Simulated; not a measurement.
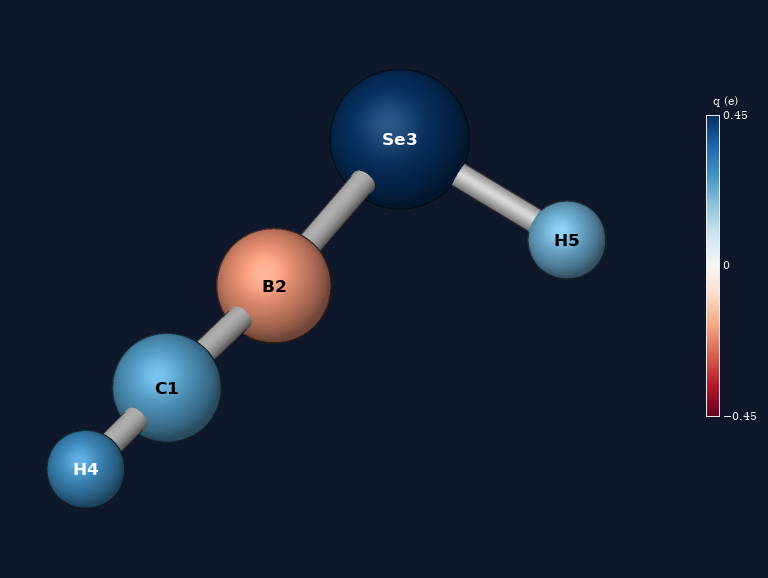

Atoms are coloured by their Mulliken charges. Charge +1, singlet. The geometry was computed by an optimisation with PBE0-D4/def2-TZVP. No frequency run is at hand to confirm it as a minimum. Properties computed with RKS PBE0-D4/def2-TZVP.

List the Mulliken charges.

```json
{"atom": "C1", "value (e)": "0.25"}
{"atom": "B2", "value (e)": "−0.21"}
{"atom": "Se3", "value (e)": "0.45"}
{"atom": "H4", "value (e)": "0.29"}
{"atom": "H5", "value (e)": "0.22"}
```

Mulliken values depend strongly on the basis set and can even reverse the polarity of a bond.

Run time: the PBE0-D4/def2-TZVP run behind this (5 atoms in its input) took 15 s (wall time) on 2 threads of Intel Xeon Platinum 8488C. The host was shared with other jobs. The program was a development build.
